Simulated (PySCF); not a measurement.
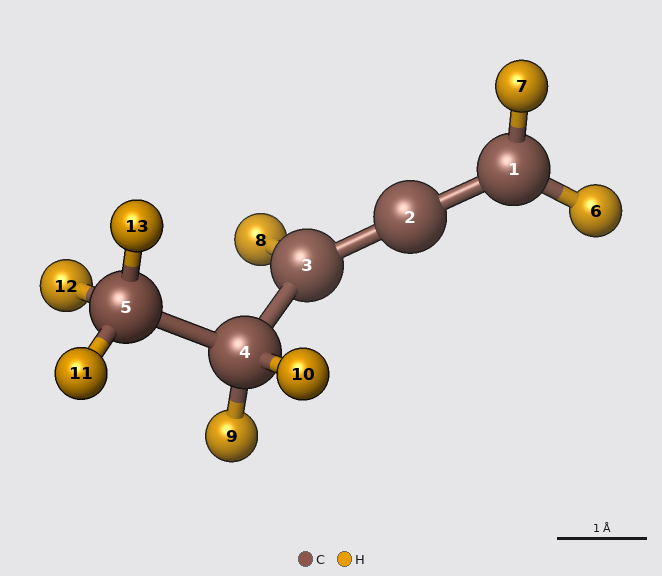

The geometry was computed by an optimisation with PBE0-D3(BJ)/def2-SVP. No frequency run is at hand to confirm it as a minimum.

Q: Describe the coordination of atom 4.

A: C4 has 4 neighbours (C3 at 1.50, C5 at 1.52, H9 at 1.10, H10 at 1.10 Å); the arrangement is tetrahedral.

Q: What is the geometry at C1?

A: C1 has 3 neighbours (C2 at 1.31, H6 at 1.10, H7 at 1.10 Å); the arrangement is trigonal planar.

Q: What is the geometry at C3?

A: C3 has 3 neighbours (C2 at 1.31, C4 at 1.50, H8 at 1.10 Å); the arrangement is trigonal planar.

Q: What is the geometry at C5?

A: C5 has 4 neighbours (C4 at 1.52, H11 at 1.10, H12 at 1.10, H13 at 1.10 Å); the arrangement is tetrahedral.

Q: What is the dihedral angle C2–C3–C4–C5?

A: 119° in size, that is anticlinal.

The PBE0-D3(BJ)/def2-SVP geometry optimisation behind this (13 atoms in its input) needed 31 s (wall time) on one thread of Arm Neoverse V2, with a peak memory of 0.43 GiB. The host was shared, so the time is rough.
